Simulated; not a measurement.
# Sn2PbO2: from a guess to a relaxed structure

Aim: relax a trial structure of Sn2PbO2 and see where it ends.

Method: DFT PBE, scalar-relativistic, plane waves, PAW.

1 further run of the same task is left out (it didn't finish).

### Step 1. The structure to begin with

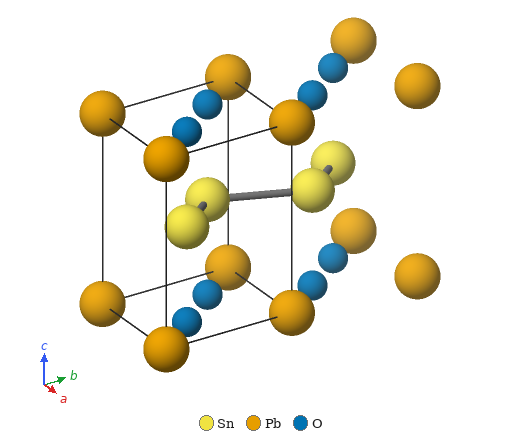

Start, viewed slightly off an axis; tin yellow, lead amber, oxygen blue. 1×2×1 cells are drawn. Atoms on the faces are drawn again on the opposite ones.

As a file:

```
CELL_PARAMETERS angstrom
5.00404 0.00000 0.00000
-2.50202 4.33362 0.00000
0.00000 0.00000 5.10238
ATOMIC_POSITIONS crystal
Sn 0.33333 0.66667 0.50000
Sn 0.66667 0.33333 0.50000
Pb 0.00000 0.00000 0.00000
O 0.33333 0.66667 0.00000
O 0.66667 0.33333 0.00000
```

A structure generator made this guess: random cell by space group and Wyckoff sites (P6/mmm, No. 191). Lengths come from tabulated atomic sizes and are only a guess.

### Step 2. Probe: one point on a coarse mesh

input.yaml

```yaml
crystal:
  lattice:
    - [5.00403684, 0.0, 0.0]
    - [-2.50201842, 4.33362303, 0.0]
    - [0.0, 0.0, 5.10238103]
  atoms:
    - { symbol: Sn, position: [0.33333333, 0.66666667, 0.5] }
    - { symbol: Sn, position: [0.66666667, 0.33333333, 0.5] }
    - { symbol: Pb, position: [0.0, 0.0, 0.0] }
    - { symbol: O, position: [0.33333333, 0.66666667, 0.0] }
    - { symbol: O, position: [0.66666667, 0.33333333, 0.0] }
basis:
  ecutwfc: 420
kpoints:
  mp_grid: { grid: [6, 6, 4] }
hamiltonian:
  xc: pbe
scf:
  occupations: { method: gaussian, width: 0.1 }
  lower_state_search: "off"
output:
  forces: true
  stress: true
  eigenvalues: true
```

Command:

```bash
$ dft run input.yaml --threads 1 --pin off --max-ram 2560MiB --backend cpu --events-out ev --progress --plain --runs-dir out
```

Standard output (excerpt; [...] marks lines left out):

```text
Warning: RAYON_NUM_THREADS=1 ignored (pool sized by the plan → 1); use --threads N
[...]
Pseudopotentials: kind: paw
Pseudopotential: Sn, paw, valence charge 14, recommended cutoff 420 eV (normal), Sn.paw
Pseudopotential: Pb, paw, valence charge 14, recommended cutoff 420 eV (normal), Pb.paw
Pseudopotential: O, paw, valence charge 6, recommended cutoff 420 eV (normal), O.paw
Functional definition: PBE
[...]
Crystal: 5 atoms, lattice volume = 110.648 Å³
Basis set: ecut = 420 eV, 2159 PW (Γ), exchange–correlation on 72×72×72 points (8 copies of the dense FFT grid, shifted against one another)
Bands: 33, of which v1, the nominal top of the filled ones, is band 27 counted from 1 (26 counted from 0)
Symmetry: 24 space group operations
[...]
SCF converged after 7 iterations
Free energy (F): -25085.957636 eV
[...]
E sigma→0 (E₀):  -25085.945913 eV
Entropy (-TS):   -0.023445 eV (-4.689 meV/atom)
Fermi energy:    7.979141 eV
[...]
--- Forces (eV/Å), atoms counted from 1 ---
  atom   1  Sn     0.00000000     0.00000000     0.00000000
  atom   2  Sn     0.00000000    -0.00000000     0.00000000
  atom   3  Pb    -0.00000000    -0.00000000     0.00000000
  atom   4  O      0.00000000     0.00000000     0.00000000
  atom   5  O     -0.00000000    -0.00000000     0.00000000
[...]
--- Stress (GPa, compression-positive) ---
       -2.485082      -0.000000       0.000000
        0.000000      -2.485082       0.000000
        0.000000       0.000000     -19.708188
  P = ⅓ Tr σ = -8.2261 GPa (-82.261 kbar)
--- Band table (eV; the first three rows and the last of 21) ---
[...]
```

Run time: 6.4 s. Hardware: 1 thread of Intel Xeon Platinum 8259CL at 2.50GHz (Skylake/Cascade Lake), shared host; peak memory 0.46 GiB.

From the probe: pressure -8.2 GPa, largest force 0.00 eV/Å, gap on this mesh none (metal). A guess like this is first relaxed loosely on the coarse mesh.

(Part 1 of 3 ends here.)
